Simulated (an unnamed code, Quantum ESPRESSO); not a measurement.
# Nb (Im-3m): phonons by linear response, part 2 of 3

Aim: the phonon dispersion of Nb (Im-3m), checked by a second program.

Quantum ESPRESSO 7.5; DFT PBE, scalar-relativistic, plane waves, PseudoDojo norm-conserving pseudopotentials.

So far. Step 4 (Relaxing the cell and atoms): Little changed from the start: no atom moved by 0.005 Å and no cell edge by 0.1 %. Step 5 (Self-consistent run for the response): The cell stands at -0.0060 GPa, close enough for phonons. The relaxed cell has a = 3.307 Å (conventional setting).

The database entry behind the starting cell differs from later determinations by our own check (about 0.8 % long, hydrogen-cycled sample), so it need not match the best structure at ambient conditions.

### Step 8. Linear response on the mesh

Linear response treats each wavevector in the unit cell, with no supercell; the 4×4×4 mesh fixes the range of the force constants to be had. The change of the potential is kept for the electron-phonon matrix elements.

ph.in

```
phonons
&INPUTPH
  prefix          = 'x'
  outdir          = './tmp'
  fildyn          = 'x.dyn'
  tr2_ph          = 1.0d-18
  alpha_mix(1)    = 0.4
  nmix_ph         = 8
  ldisp           = .true.
  nq1             = 4
  nq2             = 4
  nq3             = 4
  electron_phonon = 'interpolated'
  fildvscf        = 'dvscf'
  el_ph_sigma     = 0.005
  el_ph_nsigma    = 10
/
```

Command:

```
$ OMP_NUM_THREADS=1 mpirun -n 8 ph.x -nk 8 -in ph.in > ph.out
```

Numbers of over 12 decimals in the logs are rounded to 6 here.

What it wrote:

```text
[banners, grids, parts of the stress and lines that vanish by symmetry left out]
[banner, memory and clock lines left out]
Program PHONON v.7.5

     ./tmp/x.save/

     IMPORTANT: XC functional enforced from input :
     Exchange-correlation= PBE
                           (   1   4   3   4   0   0   0)
     Any further DFT definition will be discarded
     Please, verify this is what you really want

     G-vector sticks info

     Reading collected, re-writing distributed wavefunctions in ./tmp/

     Dynamical matrices for ( 4, 4, 4)  uniform grid of q-points
     (   8 q-points):
       N         xq(1)         xq(2)         xq(3)
       1   0.000000000   0.000000000   0.000000000
       2   0.216506351   0.216506351   0.000000000
[...]
Number and degeneracy of irreps per q-point
       N         xq(1)         xq(2)         xq(3)   N irreps
       1   0.000000000   0.000000000   0.000000000       1
        3
       2   0.216506351   0.216506351   0.000000000       3
     No degeneracy
[...]
No degeneracy
[...]
No degeneracy
[...]
3
[...]
1   2
       7  -0.866025404  -0.216506351  -0.216506351       3
     No degeneracy
       8  -0.866025404  -0.866025404  -0.866025404       1
        3

     Saving dvscf to file. Distribute only q points, not irreducible representations.

     Calculation of q =    0.0000000   0.0000000   0.0000000

     phonons

     bravais-lattice index     =            0
     lattice parameter (alat)  =       5.4127  a.u.
     unit-cell volume          =     122.0757 (a.u.)^3
     number of atoms/cell      =            1
     number of atomic types    =            1
     kinetic-energy cut-off    =      74.0000  Ry
     charge density cut-off    =     296.0000  Ry
     convergence threshold     =      1.0E-18
     beta                      =       0.4000
     number of iterations used =            8
     Exchange-correlation= PBE
                           (   1   4   3   4   0   0   0)

     celldm(1)=    5.41274  celldm(2)=    0.00000  celldm(3)=    0.00000
     celldm(4)=    0.00000  celldm(5)=    0.00000  celldm(6)=    0.00000

     crystal axes: (cart. coord. in units of alat)
               a(1) = ( -0.5774  0.5774  0.5774 )
               a(2) = (  0.5774 -0.5774  0.5774 )
               a(3) = (  0.5774  0.5774 -0.5774 )

     reciprocal axes: (cart. coord. in units 2 pi/alat)
               b(1) = ( -0.0000  0.8660  0.8660 )
               b(2) = (  0.8660 -0.0000  0.8660 )
               b(3) = (  0.8660  0.8660  0.0000 )

     Atoms inside the unit cell:

     Cartesian axes

     site n.  atom      mass           positions (alat units)
        1  Nb     92.9064   tau(    1) = (    0.00000    0.00000    0.00000  )

     Computing dynamical matrix for
                    q = (   0.0000000   0.0000000   0.0000000 )

     49 Sym.Ops. (with q -> -q+G )

     G cutoff =  219.6676  (  10473 G-vectors)     FFT grid: ( 30, 30, 30)

     number of k points=   145  Marzari-Vanderbilt smearing, width (Ry)=  0.0200

     PseudoPot. # 1 for Nb read from file:
     ./pseudo/Nb.upf
     Pseudo is Norm-conserving + core correction, Zval = 13.0

     Mode symmetry, O_h (m-3m)  point group:

     Atomic displacements:
     There are    1 irreducible representations

     Representation     1      3 modes -  To be done

     Alpha used in Ewald sum =   2.8000

     Representation #   1 modes #   1   2   3

     Self-consistent Calculation
      iter #   1   av.it.:   7.3
      thresh= 1.000E-02 alpha_mix =  0.400 |ddv_scf|^2 =  3.164E-06
      iter #   2   av.it.:  10.6
      thresh= 1.779E-04 alpha_mix =  0.400 |ddv_scf|^2 =  3.499E-07
[...]
End of self-consistent calculation

     Convergence has been achieved

     Number of q in the star =    1
     List of q in the star:
[...]
Diagonalizing the dynamical matrix

     q = (    0.000000000   0.000000000   0.000000000 )

 **************************************************************************
     freq (    1) =      -0.028176 [THz] =      -0.939864 [cm-1]
     freq (    2) =      -0.028176 [THz] =      -0.939864 [cm-1]
     freq (    3) =      -0.028176 [THz] =      -0.939864 [cm-1]
 **************************************************************************

     Mode symmetry, O_h (m-3m)  point group:

     freq (   1-   3) =         -0.9  [cm-1]   --> T_1u G_15  G_4- I
     Electron-phonon interaction  ...

     [... narrower broadenings left out ...]
     Gaussian Broadening:   0.020 Ry, ngauss=   0
     DOS = 10.137146 states/spin/Ry/Unit Cell at Ef= 17.919077 eV
     lambda(    1)=  0.0000   gamma=    0.00 GHz
     lambda(    2)=  0.0000   gamma=    0.00 GHz
     lambda(    3)=  0.0000   gamma=    0.00 GHz
     [... wider broadenings left out ...]

     Number of q in the star =    1
     List of q in the star:
[...]
Calculation of q =    0.2165064   0.2165064   0.0000000
     [... set-up and bands at k+q left out ...]

     Mode symmetry, C_2v (mm2)  point group:

     Atomic displacements:
     There are    3 irreducible representations

     Representation     1      1 modes -  To be done

[...]
Message from routine init_vloc:
     Interpolation table for Vloc re-allocated

     Alpha used in Ewald sum =   2.8000

     Representation #   1 mode #   1

     Self-consistent Calculation

[...]
[... iterations left out ...]
[...]
End of self-consistent calculation

     Convergence has been achieved

     Representation #   2 mode #   2

[...]
[... iterations left out ...]
[...]
Convergence has been achieved

[...]
Convergence has been achieved

[...]
Diagonalizing the dynamical matrix

     q = (    0.216506351   0.216506351   0.000000000 )

[...]
freq (    1) =       2.103828 [THz] =      70.176160 [cm-1]
     freq (    2) =       2.732134 [THz] =      91.134181 [cm-1]
     freq (    3) =       4.040212 [THz] =     134.766981 [cm-1]
[...]
Mode symmetry, C_2v (mm2)  point group:

     freq (   1-   1) =         70.2  [cm-1]   --> B_2  D_4  S_4
     freq (   2-   2) =         91.1  [cm-1]   --> B_1  D_3  S_3
     freq (   3-   3) =        134.8  [cm-1]   --> A_1  D_1  S_1
     Electron-phonon interaction  ...

     [... narrower broadenings left out ...]
     Gaussian Broadening:   0.020 Ry, ngauss=   0
     DOS = 10.137146 states/spin/Ry/Unit Cell at Ef= 17.919077 eV
     lambda(    1)=  0.5434   gamma=   23.28 GHz
     lambda(    2)=  0.2681   gamma=   19.37 GHz
     lambda(    3)=  0.3848   gamma=   60.81 GHz
     [... wider broadenings left out ...]

[...]
[... set-up and bands at k+q left out ...]

     Mode symmetry, D_2h (mmm)  point group:

[...]
Convergence has been achieved

[...]
Convergence has been achieved

[...]
Convergence has been achieved

[...]
q = (   -0.433012702  -0.433012702   0.000000000 )

[...]
freq (    1) =       3.937265 [THz] =     131.333021 [cm-1]
     freq (    2) =       5.017984 [THz] =     167.381920 [cm-1]
     freq (    3) =       5.186511 [THz] =     173.003391 [cm-1]
[...]
Mode symmetry, D_2h (mmm)  point group:

     freq (   1-   1) =        131.3  [cm-1]   --> B_2u
     freq (   2-   2) =        167.4  [cm-1]   --> B_1u
     freq (   3-   3) =        173.0  [cm-1]   --> B_3u
[...]
lambda(    1)=  0.4094   gamma=   61.44 GHz
     lambda(    2)=  0.2467   gamma=   60.12 GHz
     lambda(    3)=  0.7238   gamma=  188.49 GHz
[...]
Mode symmetry, C_s (m)     point group:

[...]
Convergence has been achieved

[...]
Convergence has been achieved

[...]
Convergence has been achieved

[...]
q = (    0.433012702   0.216506351   0.216506351 )

[...]
freq (    1) =       3.536813 [THz] =     117.975382 [cm-1]
     freq (    2) =       3.627816 [THz] =     121.010915 [cm-1]
     freq (    3) =       5.781835 [THz] =     192.861272 [cm-1]
[...]
Mode symmetry, C_s (m)     point group:

     freq (   1-   1) =        118.0  [cm-1]   --> A''
     freq (   2-   2) =        121.0  [cm-1]   --> A'
     freq (   3-   3) =        192.9  [cm-1]   --> A'
[...]
lambda(    1)=  0.5737   gamma=   69.46 GHz
     lambda(    2)=  0.4344   gamma=   55.34 GHz
     lambda(    3)=  0.1730   gamma=   55.99 GHz
[...]
Mode symmetry, T_d (-43m)  point group:

[...]
Representation #   1 modes #   1   2   3

[...]
Convergence has been achieved

[...]
q = (    0.433012702   0.433012702   0.433012702 )

[...]
freq (    1) =       4.834143 [THz] =     161.249662 [cm-1]
     freq (    2) =       4.834143 [THz] =     161.249662 [cm-1]
     freq (    3) =       4.834143 [THz] =     161.249662 [cm-1]
[...]
Mode symmetry, T_d (-43m)  point group:

     freq (   1-   3) =        161.2  [cm-1]   --> T_2  G_15 P_4
[...]
lambda(    1)=  0.3594   gamma=   81.30 GHz
     lambda(    2)=  0.3615   gamma=   81.78 GHz
     lambda(    3)=  0.3576   gamma=   80.89 GHz
[...]
Mode symmetry, C_4v (4mm)  point group:

[...]
Convergence has been achieved

     Representation #   2 modes #   2   3

[...]
Convergence has been achieved

[...]
q = (    0.000000000   0.000000000   0.433012702 )

[...]
freq (    1) =       3.138930 [THz] =     104.703451 [cm-1]
     freq (    2) =       3.138930 [THz] =     104.703451 [cm-1]
     freq (    3) =       5.787079 [THz] =     193.036163 [cm-1]
[...]
Mode symmetry, C_4v (4mm)  point group:

     freq (   1-   2) =        104.7  [cm-1]   --> E    G_5 D_5
     freq (   3-   3) =        193.0  [cm-1]   --> A_1  G_1 D_1
[...]
lambda(    1)=  0.6498   gamma=   61.97 GHz
     lambda(    2)=  0.6495   gamma=   61.94 GHz
     lambda(    3)=  0.2192   gamma=   71.07 GHz
[...]
Calculation of q =   -0.8660254  -0.2165064  -0.2165064
     [... set-up and bands at k+q left out ...]

     Mode symmetry, C_2v (mm2)  point group:

     Atomic displacements:
     There are    3 irreducible representations

[...]
Representation     3      1 modes -  To be done

     Alpha used in Ewald sum =   2.8000

[...]
Convergence has been achieved

     Representation #   2 mode #   2

[...]
Convergence has been achieved

     Representation #   3 mode #   3

     Self-consistent Calculation

[...]
[... iterations left out ...]
[...]
End of self-consistent calculation

     Convergence has been achieved

[...]
Diagonalizing the dynamical matrix

     q = (   -0.866025404  -0.216506351  -0.216506351 )

[...]
freq (    1) =       3.634510 [THz] =     121.234203 [cm-1]
     freq (    2) =       5.467878 [THz] =     182.388780 [cm-1]
     freq (    3) =       5.602778 [THz] =     186.888558 [cm-1]
[...]
Mode symmetry, C_2v (mm2)  point group:

     freq (   1-   1) =        121.2  [cm-1]   --> A_1  D_1  S_1
     freq (   2-   2) =        182.4  [cm-1]   --> B_2  D_4  S_4
     freq (   3-   3) =        186.9  [cm-1]   --> B_1  D_3  S_3
     Electron-phonon interaction  ...

     [... narrower broadenings left out ...]
     Gaussian Broadening:   0.020 Ry, ngauss=   0
     DOS = 10.137146 states/spin/Ry/Unit Cell at Ef= 17.919077 eV
     lambda(    1)=  0.7122   gamma=   91.07 GHz
     lambda(    2)=  0.3524   gamma=  101.98 GHz
     lambda(    3)=  0.1272   gamma=   38.66 GHz
     [... wider broadenings left out ...]

[...]
Calculation of q =   -0.8660254  -0.8660254  -0.8660254
     [... set-up and bands at k+q left out ...]

     Mode symmetry, O_h (m-3m)  point group:

     Atomic displacements:
     There are    1 irreducible representations

     Representation     1      3 modes -  To be done

     Message from routine init_vloc:
     Interpolation table for Vloc re-allocated

     Alpha used in Ewald sum =   2.8000

     Representation #   1 modes #   1   2   3

     Self-consistent Calculation

      iter #   1   av.it.:   7.9
      thresh= 1.000E-02 alpha_mix =  0.400 |ddv_scf|^2 =  2.090E-05

      [... iterations left out ...]
      iter #  10   av.it.:  11.0
      thresh= 1.276E-10 alpha_mix =  0.400 |ddv_scf|^2 =  4.319E-22

     End of self-consistent calculation

     Convergence has been achieved

     Number of q in the star =    1
     List of q in the star:
          1  -0.866025404  -0.866025404  -0.866025404

     Diagonalizing the dynamical matrix

     q = (   -0.866025404  -0.866025404  -0.866025404 )

 **************************************************************************
     freq (    1) =       6.256950 [THz] =     208.709386 [cm-1]
     freq (    2) =       6.256950 [THz] =     208.709386 [cm-1]
     freq (    3) =       6.256950 [THz] =     208.709386 [cm-1]
 **************************************************************************

     Mode symmetry, O_h (m-3m)  point group:

     freq (   1-   3) =        208.7  [cm-1]   --> T_1u G_15  G_4-
     Electron-phonon interaction  ...

     [... narrower broadenings left out ...]
     Gaussian Broadening:   0.020 Ry, ngauss=   0
     DOS = 10.137146 states/spin/Ry/Unit Cell at Ef= 17.919077 eV
     lambda(    1)=  0.1321   gamma=   50.05 GHz
     lambda(    2)=  0.1338   gamma=   50.71 GHz
     lambda(    3)=  0.1328   gamma=   50.32 GHz
     [... wider broadenings left out ...]

     Number of q in the star =    1
     List of q in the star:
          1  -0.866025404  -0.866025404  -0.866025404


[key lines of the parts left out:]
the Fermi energy is    17.9037 ev
```

This step gave:

| Item | Value |
| --- | --- |
| largest acoustic frequency at the zone centre before the sum rule | -0.94 cm⁻¹ |
| lowest mode on the q mesh (acoustic ones at the zone centre apart) | 70.18 cm⁻¹ |

Frequencies (cm⁻¹) at each irreducible wavevector; negative means imaginary. Frequencies by wavevector:

```
  q (fractions)  star  mode 1  mode 2  mode 3
          0 0 0     1   -0.94   -0.94   -0.94
       0 0 0.25    12   70.18   91.13   134.8
       0 0 -0.5     6   131.3   167.4     173
    0 0.25 0.25    24     118     121   192.9
 0.25 0.25 0.25     2   161.2   161.2   161.2
0.25 0.25 -0.25     6   104.7   104.7     193
 0.25 -0.5 -0.5    12   121.2   182.4   186.9
 -0.5 -0.5 -0.5     1   208.7   208.7   208.7
```

Couplings of single modes at a Gaussian broadening of 0.02 Ry, as ph.x prints them; it sets λ to zero for modes under 20 cm⁻¹. Mode couplings:

```
  q (fractions)  mode  frequency (cm⁻¹)       λ  linewidth γ (GHz)
       0 0 0.25     1             70.18  0.5434              23.28
       0 0 0.25     2             91.13  0.2681              19.37
       0 0 0.25     3             134.8  0.3848              60.81
       0 0 -0.5     1             131.3  0.4094              61.44
       0 0 -0.5     2             167.4  0.2467              60.12
       0 0 -0.5     3               173  0.7238              188.5
    0 0.25 0.25     1               118  0.5737              69.46
    0 0.25 0.25     2               121  0.4344              55.34
    0 0.25 0.25     3             192.9   0.173              55.99
 0.25 0.25 0.25     1             161.2  0.3594               81.3
 0.25 0.25 0.25     2             161.2  0.3615              81.78
 0.25 0.25 0.25     3             161.2  0.3576              80.89
0.25 0.25 -0.25     1             104.7  0.6498              61.97
0.25 0.25 -0.25     2             104.7  0.6495              61.94
0.25 0.25 -0.25     3               193  0.2192              71.07
 0.25 -0.5 -0.5     1             121.2  0.7122              91.07
 0.25 -0.5 -0.5     2             182.4  0.3524                102
 0.25 -0.5 -0.5     3             186.9  0.1272              38.66
 -0.5 -0.5 -0.5     1             208.7  0.1321              50.05
 -0.5 -0.5 -0.5     2             208.7  0.1338              50.71
 -0.5 -0.5 -0.5     3             208.7  0.1328              50.32
```

The acoustic modes at Γ come out as far as 0.9 cm⁻¹ from zero, where they should vanish, a small numerical error.

### Step 9. Force constants in real space

The dynamical matrices of the mesh are Fourier-transformed to force constants in real space.

q2r.in

```
&INPUT
  fildyn = 'x.dyn'
  zasr   = 'crystal'
  flfrc  = 'x.fc'
  la2F   = .true.
/
```

Command:

```
$ q2r.x < q2r.in > q2r.out
```

What it wrote:

```text
[banners, grids, parts of the stress and lines that vanish by symmetry left out]
[banner, memory and clock lines left out]
Program Q2R v.7.5

  reading grid info from file x.dyn0

  reading force constants from file x.dyn1
  Dielectric Tensor not found
  nqs=            1
 q=   0.00000000  0.00000000  0.00000000
  reading force constants from file x.dyn2
  nqs=           12
 q=   0.21650635  0.21650635  0.00000000
[...]
reading force constants from file x.dyn7
  nqs=           12
[...]
q=  -0.21650635  0.21650635  0.86602540
  reading force constants from file x.dyn8
  nqs=            1
 q=  -0.86602540 -0.86602540 -0.86602540

      q-space grid ok, #points =   64

      fft-check success (sum of imaginary terms < 10^-12)

   Preparing gamma for a2F

 Broadening =      0.005
      q-space grid ok, #points =   64

      fft-check success (sum of imaginary terms < 10^-12)

 Broadening =      0.010
[...]
Broadening =      0.045
      q-space grid ok, #points =   64

      fft-check success (sum of imaginary terms < 10^-12)

 Broadening =      0.050
      q-space grid ok, #points =   64

      fft-check success (sum of imaginary terms < 10^-12)
```

### Step 10. Dispersion

From the force constants any wavevector is cheap; points of the mesh come back as solved, but for the sum rule and, in polar crystals, the LO-TO term at Γ; the rest is interpolation.

matdyn.in

```
&INPUT
  asr              = 'crystal'
  flfrc            = 'x.fc'
  flfrq            = 'x.freq'
  flvec            = 'x.modes'
  q_in_band_form   = .true.
  q_in_cryst_coord = .true.
/
8
  0.0000000   0.0000000   0.0000000  12  ! GAMMA
  0.5000000  -0.5000000   0.5000000  12  ! H
  0.0000000   0.0000000   0.5000000  12  ! N
  0.0000000   0.0000000   0.0000000  12  ! GAMMA
  0.2500000   0.2500000   0.2500000  12  ! P
  0.5000000  -0.5000000   0.5000000   1  ! H
  0.2500000   0.2500000   0.2500000  12  ! P
  0.0000000   0.0000000   0.5000000   1  ! N
```

Command:

```
$ matdyn.x -in matdyn.in > matdyn.out
```

What it wrote:

```text
[banner, memory and clock lines left out]
Program MATDYN v.7.5

 mass for atomic type   1 not given; uses mass from file x.fc
 Norm of the difference between old and new effective charges:    0.000000

 Norm of the difference between old and new force-constants:   1.3445e-06

     Message from routine matdyn:
     Z* not found in file x.fc, TO-LO splitting at q=0 will be absent!
     Message from routine matdyn:
     Z* not found in file x.fc, TO-LO splitting at q=0 will be absent!

Note: The following floating-point exceptions are signalling: IEEE_UNDERFLOW_FLAG
```

Read from the output:

* lowest frequency on the path: -36.75 cm⁻¹

Matdyn.x, sum rule crystal. Phonon branches along the path, in cm⁻¹:

```
    point  branch 1  branch 2  branch 3
        Γ         0         0         0
        H       209       209       209
        N       131       167       173
        Γ         0         0         0
        P       161       161       161
        H       209       209       209
jump to P       161       161       161
        N       131       167       173
```

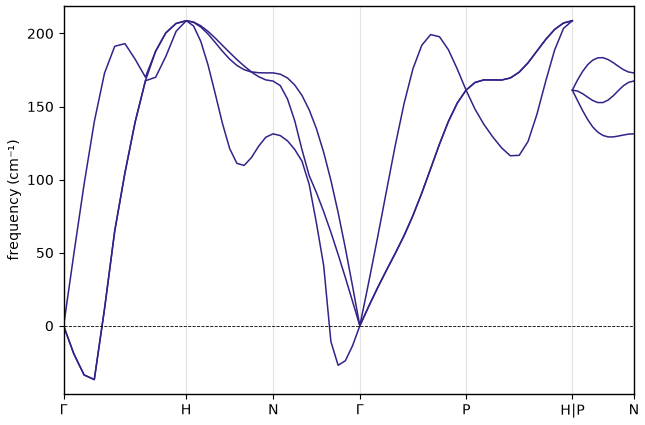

Phonon branches along the path.

Lowest modes at the softest wavevector of the mesh; phase exp(i q.(R + tau)). Modes at q = (0.000, 0.250, 0.000):

```
mode  frequency (cm⁻¹)
   1              70.2
   2              91.1
   3             134.8
```

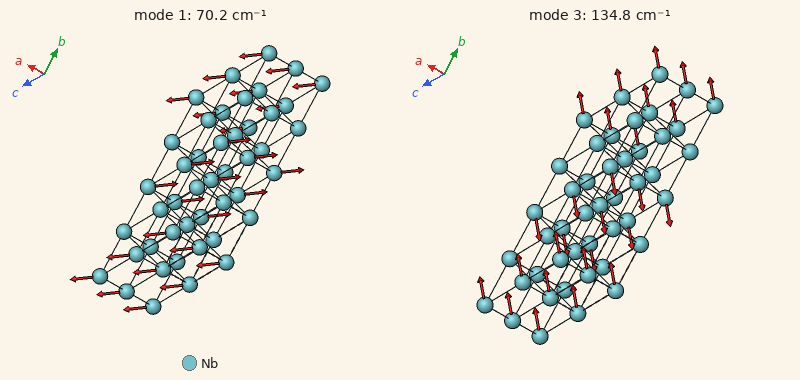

Displacement patterns of modes 1 and 3 at q = (0.000, 0.250, 0.000); arrows are exaggerated. 2×4×2 cells are drawn. The axes are those of the cell as run, not the conventional ones. Some periodic images of atoms are drawn too.

Force constants by pair (phonopy on the run's constants); pairs near half the supercell's span include their periodic images. Pair force constants, by row:

```
atom  neighbour  distance (Å)  third of the trace (eV/Å²)  along the pair's line (eV/Å²)
 Nb1     itself             0                       7.194                              –
 Nb1         Nb         2.864                     -0.7824                         -1.893
 Nb1         Nb         3.307                     -0.2247                        -0.7479
 Nb1         Nb         4.677                      0.0319                        -0.3108
 Nb1         Nb         5.485                     -0.0493                        -0.3191
 Nb1         Nb         5.729                      0.1258                         0.7458
 Nb1         Nb         6.615                      0.1954                         0.7693
 Nb1         Nb         7.396                      0.0206                         0.0405
```

Mode patterns, pair constants, displacements and means over the zone were worked out by phonopy from the force constants of q2r.x.

The path dips to 37i cm⁻¹ between the solved wavevectors, whose modes are all real, so the dip may come from the interpolation.

[end of part 2 of 3]

[Host names and launcher messages were left out of these logs when they were recorded.]

[Logs are printed without paths, hosts, clocks, repeated set-up lines and the standing remarks that a program may print on its own settings, such as how far it seeks lower states.]

[Hosts, paths, dates, database ids (printed as entryN), source tags and the programs' standing remarks are cut or masked in the printed files.]
